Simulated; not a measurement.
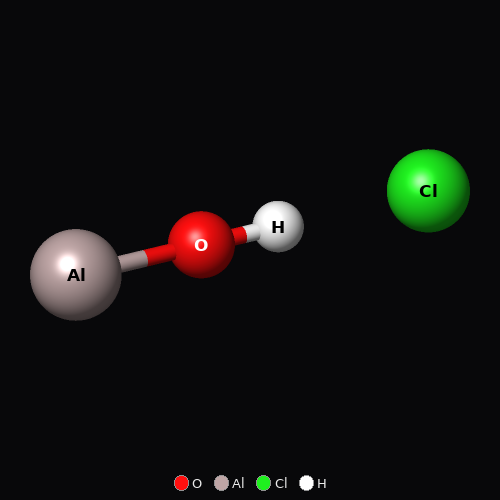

Charge −1, singlet. The geometry was computed by an optimisation with PBE0-D4/def2-TZVPD. No frequency run is at hand to confirm it as a minimum. Level of theory: RHF-CCSD(T), frozen core/def2-TZVPPD.

What does the calculation give?

The species is AlClHO⁻.
- T1 diagnostic: 0.016

Timing: the CCSD(T)/def2-TZVPPD run behind this (4 atoms in its input) took 23 s on 2 threads of Arm Neoverse V1. The host was shared, and the program was a development build.
